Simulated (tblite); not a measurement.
# Molecular dynamics of Si$_{2}$F$_{6}$

System: Si$_{2}$F$_{6}$, SMILES F[Si](F)(F)[Si](F)(F)F.
Method: GFN2-xTB Langevin dynamics, gas phase (tblite 0.8.0).

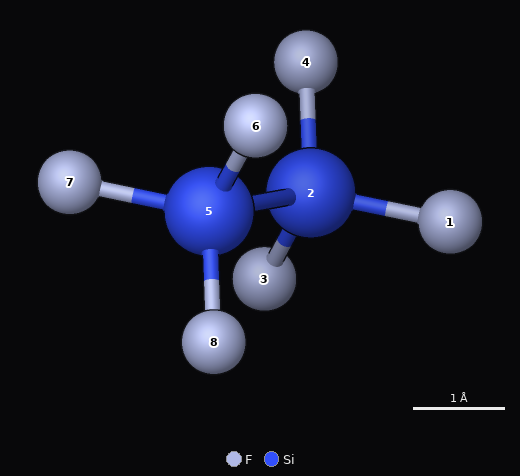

Figure 1. The starting structure (ball-and-stick view, seen at a tilt; atoms are numbered from 1 in the order of the input). Bond lengths as drawn: F–Si 1.58 Å and Si–Si 2.25 Å.

Summary

```csv
quantity,value
outcome,finished
mean temperature over the second half,816 K
trajectory,"25 frames kept, 12600 fs"
hardware,"1 CPU thread, shared host"
wall time,42 s
peak memory,0.34 GiB
```

Input
```
{"job": {"dt": 1.5, "steps": 8000, "equilibration": 400, "friction": 0.005, "h_mass": 4.0, "temperature": 900, "xc": "GFN2-xTB", "basis": "xTB", "kind": "md"}, "charge": 0, "multiplicity": 1}
F     -1.613851     1.092237    -1.208600
Si    -1.113158     0.082380    -0.097413
F     -1.832671    -1.280854    -0.456905
F     -1.835377     0.567897     1.224696
Si     1.122217    -0.072353     0.072955
F      1.843703     1.290575     0.429502
F      1.621966    -1.080754     1.185903
F      1.843400    -0.561478    -1.248399
```

The first line tells a small driver script what to run in tblite; the rest is the geometry in Å.

Command:
```bash
OMP_NUM_THREADS=1 python <driver script> task.json out
```

Output
```
t/fs     T/K   E - E0/eV
     0.0    788.9    -0.0000
   525.0   1018.8     0.6427
  1050.0    637.8     0.5896
  1575.0    662.0     0.6565
  2100.0    958.3     0.8777
  2625.0    701.6     0.5213
  3150.0    847.4     0.6129
  3675.0    553.3     0.7521
  4200.0   1294.6     1.0242
  4725.0    825.6     0.4346
  5250.0    699.8     0.8749
  5775.0    923.3     0.7068
  6300.0    449.8     0.4204
  6825.0    553.8     0.8669
  7350.0    734.9     0.5922
  7875.0   1009.7     0.4651
  8400.0    764.6     0.4303
  8925.0    602.3     0.7883
  9450.0   1331.1     0.4969
  9975.0    926.1     0.5516
 10500.0    903.0     0.4795
 11025.0    871.9     0.1838
 11550.0    779.7     1.1931
 12075.0   1126.2     0.4916
 12600.0    551.1     0.9480
```

Trajectory as extended XYZ (Å, eV, eV/Å), 25 frames, from step=0 to step=8400
```
8
Properties=species:S:1:pos:R:3:forces:R:3 step=0 time_fs=0.0 energy=-877.07853 temperature=788.9
F    -1.6139    1.0922   -1.2086    0.0010   0.0010   0.0000
Si   -1.1132    0.0824   -0.0974    0.0000  -0.0020   0.0000
F    -1.8327   -1.2809   -0.4569   -0.0020   0.0000   0.0000
F    -1.8354    0.5679    1.2247    0.0010   0.0000   0.0000
Si    1.1222   -0.0724    0.0730    0.0000   0.0010   0.0000
F     1.8437    1.2906    0.4295    0.0000   0.0010   0.0000
F     1.6220   -1.0808    1.1859    0.0000   0.0000   0.0000
F     1.8434   -0.5615   -1.2484    0.0000   0.0000   0.0000
8
Properties=species:S:1:pos:R:3:forces:R:3 step=350 time_fs=525.0 energy=-876.43580 temperature=1018.8
F    -2.3719    0.6605    0.6679   -0.3350   0.2850  -0.0370
Si   -1.0971    0.0404    1.3235   -0.5560  -2.6920   0.9110
F    -1.0741   -1.5386    0.8052   -0.7890   1.2580   0.5970
F    -1.2661   -0.1053    2.9212   -0.2650   0.2140  -0.9580
Si    1.0052    0.2735    0.8260    1.6860   0.5030  -2.1810
F     1.7865    1.3813    1.6123    0.2630   0.7600   0.0840
F     1.9458   -0.9316    1.2424   -0.1840  -0.0820  -0.3480
F     1.1028    0.5022   -0.8161    0.1800  -0.2470   1.9320
8
Properties=species:S:1:pos:R:3:forces:R:3 step=700 time_fs=1050.0 energy=-876.48891 temperature=637.8
F    -1.0473   -0.5065    1.4901    1.1300  -1.2910   0.7910
Si    0.2402   -1.3240    2.1671   -0.6590   2.7750  -1.1070
F    -0.0149   -2.8605    2.2798   -0.0600  -0.3820  -0.0870
F     0.1276   -0.7761    3.6602    0.1330  -0.3430  -0.3400
Si    1.9162   -0.2573    0.9383    1.6890  -2.0980  -0.8710
F     3.4136   -0.8909    1.3506   -1.8730   0.9970  -0.3010
F     2.1126   -0.4784   -0.6912   -0.5270   0.2930   1.8930
F     1.8471    1.3083    1.0862    0.1670   0.0490   0.0220
8
Properties=species:S:1:pos:R:3:forces:R:3 step=1050 time_fs=1575.0 energy=-876.42205 temperature=662.0
F    -2.2146   -1.2465    1.0628    1.0660   0.0890   0.5720
Si   -0.8245   -1.7277    1.7463   -0.7180   2.0950   1.2200
F    -1.0968   -3.2441    1.5422   -0.1650  -1.3120   0.3650
F    -0.8130   -1.1012    3.3039   -0.2350  -1.0570  -2.1100
Si    1.1796   -1.3344    0.8246    0.9820  -0.5620   2.6890
F     2.5208   -1.6351    1.7060   -0.9890   0.0160   0.2700
F     1.6648   -2.2506   -0.3024    0.0780  -1.3850  -2.2300
F     1.6016    0.1009    0.4761   -0.0190   2.1170  -0.7770
8
Properties=species:S:1:pos:R:3:forces:R:3 step=1400 time_fs=2100.0 energy=-876.20086 temperature=958.3
F    -3.1185   -0.0326    1.1511   -1.3210   1.5460  -0.3390
Si   -2.1753   -1.2300    0.9599    1.5310  -1.5800   0.8980
F    -2.5218   -2.0517   -0.3690   -0.4180   0.0700   0.5290
F    -2.4816   -1.7960    2.4909    0.2570  -0.0500  -1.8350
Si    0.0508   -0.7401    0.9093   -2.8200  -0.5060   0.6240
F    -0.0174   -0.2920    2.4050    0.6270   0.3600   1.6220
F     0.9048   -2.0248    0.8513    1.1620  -1.2200  -0.2240
F     0.8317    0.4776    0.3957    0.9820   1.3810  -1.2750
8
Properties=species:S:1:pos:R:3:forces:R:3 step=1750 time_fs=2625.0 energy=-876.55719 temperature=701.6
F    -3.7240   -0.2818   -0.2813    0.8910  -1.2800   1.0980
Si   -2.6197   -1.1895    0.5621   -0.0270   2.6940  -2.1830
F    -2.1036   -2.1374   -0.5775    0.2350  -0.1000  -0.5470
F    -2.9254   -2.2799    1.5906   -1.0670  -1.5210   1.7060
Si   -1.2092    0.3088    1.4629    1.7990   0.4270   0.2490
F    -2.0349    1.6197    1.7857    0.0150   0.1170   0.2160
F    -0.1872    0.0526    2.6978   -1.1340  -0.1580  -0.3580
F     0.0070    0.8278    0.5473   -0.7120  -0.1800  -0.1820
8
Properties=species:S:1:pos:R:3:forces:R:3 step=2100 time_fs=3150.0 energy=-876.46559 temperature=847.4
F    -4.2761   -2.4581   -0.7592    1.2020   0.5090   0.9430
Si   -3.1489   -2.1654    0.3974   -1.6370  -0.1310  -0.7510
F    -2.0320   -3.2123   -0.0308   -0.2500   0.4070   0.2790
F    -3.9891   -2.6607    1.6504    0.1100  -0.4720   0.1010
Si   -2.6437   -0.0501    1.0883    0.9090   1.2340  -1.1280
F    -2.3522    0.1309    2.6680   -0.4200   0.0580  -1.2230
F    -1.1388    0.0031    0.4501   -0.9980   0.4650   0.5950
F    -3.4040    1.3021    0.4312    1.0840  -2.0700   1.1850
8
Properties=species:S:1:pos:R:3:forces:R:3 step=2450 time_fs=3675.0 energy=-876.32640 temperature=553.3
F    -3.0010   -4.6101    0.0141   -0.2370  -0.9870  -1.1360
Si   -2.4915   -3.9302    1.3004   -3.5830   0.6970   1.8520
F    -1.0588   -3.4828    1.2130    3.7650   0.2790  -0.4570
F    -2.6812   -4.7859    2.6297    0.2490  -0.2320  -0.6330
Si   -3.4478   -1.9419    1.7709   -0.3860   1.4510   0.7700
F    -4.7683   -2.0269    2.6869    0.4870  -0.0840  -0.3110
F    -2.2506   -1.4062    2.7164   -0.5310   0.0450  -0.0860
F    -3.7716   -0.5118    1.0706    0.2360  -1.1700   0.0010
8
Properties=species:S:1:pos:R:3:forces:R:3 step=2800 time_fs=4200.0 energy=-876.05433 temperature=1294.6
F    -2.2232   -5.3426    0.5537    0.8310   0.7620   0.5510
Si   -1.2307   -4.1535    1.0061    0.7610   0.0300  -1.0080
F    -0.4496   -3.9416   -0.4034   -0.4760  -0.1390   1.2320
F    -0.2094   -4.4865    2.2099   -0.0520  -0.6660  -1.1550
Si   -2.1253   -2.4600    2.2084   -0.8710  -0.5360   0.4400
F    -2.2234   -3.5042    3.4199   -0.4100   0.2550   0.5870
F    -1.9747   -1.1540    3.0993    0.4700   0.0890  -0.4920
F    -3.6264   -2.2947    1.7278   -0.2540   0.2050  -0.1550
8
Properties=species:S:1:pos:R:3:forces:R:3 step=3150 time_fs=4725.0 energy=-876.64389 temperature=825.6
F     1.2063   -4.8320    1.2267   -0.7150   0.2180   0.5480
Si    0.3900   -3.4427    1.1568    2.2170  -0.3110   0.8370
F    -0.5739   -3.7132   -0.0222   -1.1710  -0.1390  -1.0290
F     1.6300   -2.7411    0.4004   -0.7210   0.4610   0.4800
Si   -0.6035   -2.5651    3.0443    0.8090  -0.4100   0.3370
F    -0.4083   -3.1386    4.5370   -0.3630  -0.4080  -0.9050
F     0.0460   -1.1832    3.4702   -0.1890   0.4440  -0.5240
F    -2.1584   -2.5038    2.7357    0.1320   0.1430   0.2570
8
Properties=species:S:1:pos:R:3:forces:R:3 step=3500 time_fs=5250.0 energy=-876.20364 temperature=699.8
F     2.9302   -3.2918    1.1308   -0.7940  -1.0370  -0.0800
Si    1.5338   -3.9748    0.6281    1.2810   1.2680   0.0320
F     2.0765   -4.7492   -0.7020   -0.7990   0.5960   1.2720
F     0.9180   -2.5307    0.2734   -0.0700  -0.7170  -0.4350
Si    0.0336   -4.6532    2.2541   -1.5000   0.4880  -2.2470
F    -0.3801   -6.1803    1.7913    0.1840   1.5050   0.7130
F    -0.0228   -4.5695    3.8060    0.5130  -0.4010   0.8860
F    -1.1471   -3.4628    2.1114    1.1850  -1.7010  -0.1400
8
Properties=species:S:1:pos:R:3:forces:R:3 step=3850 time_fs=5775.0 energy=-876.37171 temperature=923.3
F     3.6282   -3.5474    1.2467   -1.4430   0.1630  -0.3080
Si    1.9951   -3.5220    1.4181    2.2450  -1.3010  -1.4160
F     1.2884   -4.5125    0.4070    0.2370  -0.5120  -0.0930
F     1.3190   -2.2608    0.8216   -0.1580   1.3960  -0.2430
Si    1.6746   -3.9292    3.5351    0.0430   1.0660   1.0840
F     1.8826   -4.9129    4.7318    0.5500  -0.6560   0.2360
F     2.2346   -2.5433    4.1199   -0.1860  -0.2660   0.3810
F     0.1097   -3.9153    3.5492   -1.2870   0.1100   0.3580
8
Properties=species:S:1:pos:R:3:forces:R:3 step=4200 time_fs=6300.0 energy=-876.65811 temperature=449.8
F     2.9980   -2.7604   -0.0135    1.1660   0.4730  -0.7930
Si    1.8013   -3.1724    0.8670   -2.1160  -0.5170   0.7510
F     1.6677   -4.7560    0.6612    0.1370   0.6200  -0.0980
F     0.4688   -2.5824    0.1594    0.9880  -0.3630   0.2450
Si    1.5749   -2.7375    3.0864   -0.1140  -0.8540  -0.4940
F     1.2294   -4.2461    3.5522    0.3830   0.8590   0.4360
F     2.4919   -1.8850    4.0753   -0.2470  -0.5060  -0.3890
F     0.1605   -2.0519    3.2057   -0.1970   0.2880   0.3430
8
Properties=species:S:1:pos:R:3:forces:R:3 step=4550 time_fs=6825.0 energy=-876.21159 temperature=553.8
F     1.2223   -3.4391    0.5940    0.6490  -0.5600   0.7480
Si    0.3421   -4.3107    1.6051   -1.5810   0.8610  -0.7290
F     0.9761   -5.8191    1.6902   -0.6830   1.4540  -0.3880
F    -0.9858   -3.7493    0.6598    1.1670  -1.4550   1.3230
Si   -0.3912   -3.6466    3.7096    1.5930  -0.6350   1.0750
F    -0.5970   -4.7491    4.8856    0.0610   0.5730  -1.0670
F     0.6225   -2.6974    4.5659   -0.8420  -0.5570  -0.9970
F    -1.8088   -2.9938    3.6084   -0.3650   0.3200   0.0350
8
Properties=species:S:1:pos:R:3:forces:R:3 step=4900 time_fs=7350.0 energy=-876.48634 temperature=734.9
F     0.9828   -3.2997    2.6975   -0.4770  -0.2530   0.2650
Si   -0.5421   -3.7629    2.8752    0.6590   1.6930  -1.4240
F    -0.4882   -5.1998    2.2885   -0.1290  -0.9910  -0.5280
F    -1.1985   -2.6983    1.8491    0.1510  -0.8160   0.4360
Si   -1.4106   -3.5800    4.8868    0.0740   0.6410   0.8460
F    -0.6162   -4.4545    5.9454    0.4790   0.3990   0.2040
F    -1.0640   -1.9681    5.0419   -0.7810  -1.5270   0.6410
F    -2.7871   -4.2921    5.3059    0.0250   0.8540  -0.4400
8
Properties=species:S:1:pos:R:3:forces:R:3 step=5250 time_fs=7875.0 energy=-876.61343 temperature=1009.7
F     0.0769   -3.4441    2.2199    0.8640   0.4380  -0.3920
Si   -0.8418   -4.4375    2.9942    0.4520  -1.3650   1.4400
F    -0.7709   -5.8135    2.1239   -0.0150   1.1390   0.9770
F    -2.2237   -3.8063    2.6617   -1.2950   0.2500  -0.3360
Si   -0.6925   -4.2339    5.3877    1.8790  -0.3270  -1.3540
F     0.6264   -3.7212    6.1760   -0.5720  -0.0930  -0.8400
F    -1.7477   -3.3020    6.0392   -0.9730   0.6190   0.3390
F    -0.7646   -5.6466    6.0670   -0.3400  -0.6600   0.1660
8
Properties=species:S:1:pos:R:3:forces:R:3 step=5600 time_fs=8400.0 energy=-876.64824 temperature=764.6
F    -1.8860   -5.1470    2.8554   -0.2280   0.9470   0.8120
Si   -1.9693   -3.8419    3.8401   -0.7610  -0.3670  -2.2360
F    -3.5997   -3.6890    4.0079    1.9310   0.0090   0.0110
F    -1.4852   -2.7460    2.6974   -0.6270  -0.9530   1.5490
Si   -0.4864   -4.3495    5.4806   -1.0020  -0.4110   1.4190
F     0.0860   -3.0366    6.1657    0.0650  -0.2640  -0.1450
F    -0.9936   -5.2415    6.7597    0.2860   0.9740  -1.2650
F     0.6498   -5.3095    4.9778    0.3370   0.0650  -0.1460
8
Properties=species:S:1:pos:R:3:forces:R:3 step=5950 time_fs=8925.0 energy=-876.29026 temperature=602.3
F    -2.5516   -4.6741    4.6435    2.5180   1.6800  -0.1980
Si   -1.2475   -3.5376    4.5885   -1.9690  -1.8130  -0.2310
F    -2.2060   -2.2884    4.6559    0.0000   0.2880  -0.4260
F    -0.2980   -3.6956    3.3026   -0.9770   0.0520   0.1750
Si    0.2842   -3.3236    6.1721    1.0360   2.5630   1.5990
F     1.5092   -2.2867    5.9300   -0.5610  -0.4930  -0.6740
F     0.0393   -2.6385    7.6163   -0.6740  -0.6930  -0.5580
F     1.0969   -4.5966    6.4896    0.6270  -1.5850   0.3120
8
Properties=species:S:1:pos:R:3:forces:R:3 step=6300 time_fs=9450.0 energy=-876.58161 temperature=1331.1
F    -0.7954   -2.9122    4.7903   -0.8600   0.1840  -0.2870
Si    0.7547   -2.7057    4.7726    0.7240  -0.0060  -1.6640
F     1.2618   -1.6144    3.7124   -0.4590  -0.2920   0.7210
F     1.2442   -4.0057    4.0098    0.0290  -0.0730   0.0560
Si    1.3636   -2.6961    6.8764    3.8620   0.1120   1.6430
F     2.8970   -1.9028    7.0947   -2.6140  -1.2980  -0.3740
F     0.4357   -2.0920    7.9689   -0.6300   0.6240   0.5180
F     1.6167   -4.1304    7.5726   -0.0530   0.7490  -0.6140
8
Properties=species:S:1:pos:R:3:forces:R:3 step=6650 time_fs=9975.0 energy=-876.52697 temperature=926.1
F    -0.5134   -1.2445    6.4434   -2.9950   1.9300   0.1740
Si    0.8642   -1.8526    6.2422    2.1900   0.1100   0.1070
F     1.8551   -0.9262    5.4228   -0.0720  -0.0350   0.0840
F     0.4091   -2.9325    5.2292    0.1550  -1.2940  -0.9090
Si    1.3667   -2.2651    8.3633    1.2720  -1.4860   1.9420
F     2.0019   -1.2247    9.4465   -0.4840  -0.7730  -1.1410
F     0.2279   -2.9295    9.2869    0.3650   0.5120  -0.5390
F     2.3358   -3.5807    8.2525   -0.4310   1.0350   0.2830
8
Properties=species:S:1:pos:R:3:forces:R:3 step=7000 time_fs=10500.0 energy=-876.59902 temperature=903.0
F     0.7104   -1.9507    9.5286    0.8110  -0.1320  -1.2140
Si    1.4860   -2.4038    8.1563   -2.9350  -0.7930   0.5840
F     1.8282   -1.0847    7.3748    0.3000   0.0750   0.0260
F     0.2009   -2.9903    7.3163    1.0880   0.5930   0.5480
Si    2.7285   -4.1927    8.6965   -1.3210  -0.2330   1.0370
F     4.0058   -3.5427    9.2492    2.1330   1.0460   0.9550
F     2.3972   -5.1986    9.9016   -0.3110   0.4280  -0.5830
F     3.3317   -5.1359    7.6330    0.2360  -0.9850  -1.3520
8
Properties=species:S:1:pos:R:3:forces:R:3 step=7350 time_fs=11025.0 energy=-876.89475 temperature=871.9
F     2.1298   -2.8904   10.0109    0.1270   0.1300  -0.0900
Si    2.6664   -3.5261    8.6625   -0.7520  -0.6630  -0.2140
F     3.5058   -2.4357    7.8941   -0.1370   0.3730  -0.1310
F     1.2607   -3.7816    7.9122    0.8880   0.2260   0.2510
Si    3.9619   -5.3486    8.9644    0.6370   0.9220  -0.6610
F     4.6016   -5.1711   10.4096    0.2200  -0.3580  -0.2960
F     3.0774   -6.6366    9.0480   -0.0410  -0.6670  -0.0030
F     5.1105   -5.5831    7.8335   -0.9420   0.0380   1.1430
8
Properties=species:S:1:pos:R:3:forces:R:3 step=7700 time_fs=11550.0 energy=-875.88543 temperature=779.7
F     0.0751   -3.5202    7.7865    2.3690  -1.5510  -0.3880
Si    1.4588   -4.3495    7.1306   -3.7920   0.9010  -1.5890
F     1.8376   -3.0155    6.2686    0.4590  -1.2530   0.8240
F     0.4863   -5.0467    5.8972    1.7360   0.6070   1.8250
Si    2.7005   -6.0112    8.2941    0.0120   0.8770   0.9710
F     3.8530   -5.1902    9.1763   -1.4960  -1.2750  -1.1520
F     1.7341   -6.8388    9.3121    1.0710   0.8790  -0.9650
F     3.4199   -7.1792    7.4711   -0.3610   0.8150   0.4730
8
Properties=species:S:1:pos:R:3:forces:R:3 step=8050 time_fs=12075.0 energy=-876.58690 temperature=1126.2
F    -0.4139   -3.8532    6.7841   -0.0820  -0.2110  -0.2100
Si   -0.2712   -5.2925    6.1139   -0.7470   1.5550  -1.9450
F    -0.5252   -5.0053    4.5159    0.3970  -0.3190   1.5220
F    -1.6081   -6.0027    6.5175   -0.3170  -0.3850   0.1960
Si    1.6846   -6.0702    6.7636    0.2320  -0.3440   1.3840
F     3.0726   -5.3548    6.8012    1.0890   0.5060  -1.2420
F     1.6477   -5.8601    8.3592   -0.6880  -0.7890   0.1370
F     1.9339   -7.5314    6.2042    0.1160  -0.0130   0.1590
8
Properties=species:S:1:pos:R:3:forces:R:3 step=8400 time_fs=12600.0 energy=-876.13052 temperature=551.1
F     0.3821   -2.9742    6.9557    0.2320   0.3290   0.3740
Si   -0.1227   -4.2941    6.2865   -0.5050  -3.0480   1.0800
F    -0.3095   -3.9377    4.8057   -0.7630   1.3260  -2.2750
F    -1.5952   -4.5825    6.9107    0.9440   0.3950  -0.3320
Si    0.9447   -6.3716    5.7036    1.1160   4.1810   2.0340
F     1.7842   -5.9927    4.3795   -0.1860  -0.6100   0.8010
F     1.7518   -6.4868    7.1275   -0.0310  -0.6330  -1.2510
F     0.3175   -7.7276    5.4015   -0.8060  -1.9410  -0.4300
```

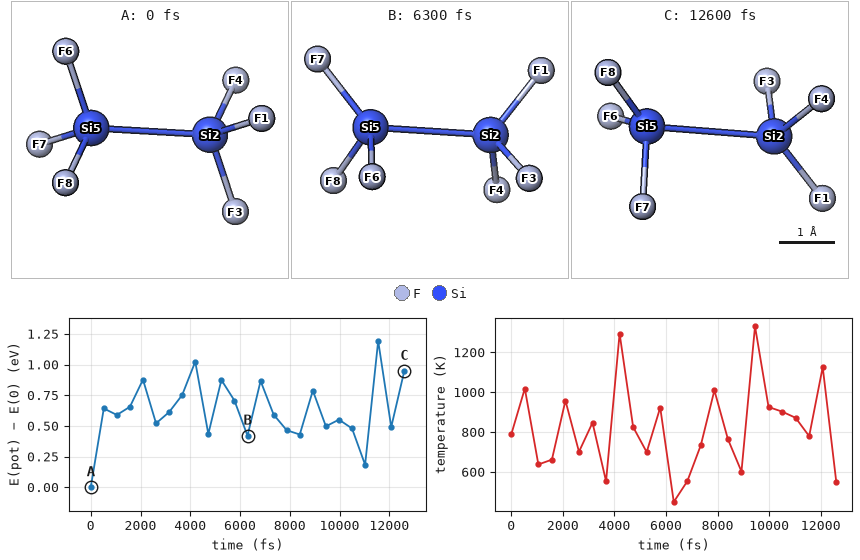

Figure 2. Frames of the molecular dynamics (ball-and-stick, seen at a tilt) above the curves, on which the letters mark them. The trajectory kept here has 25 frames over 12600 fs. The temperature starts at 789 K, ranges from 450 to 1331 K and averages 816 K over the second half. The potential energy ends 0.948 eV above its first value. After an unweighted best fit of the last frame on the first, the root-mean-square displacement is 1.51 Å.

Hardware: one thread of Intel Xeon Platinum 8581C. The machine was shared with other jobs.
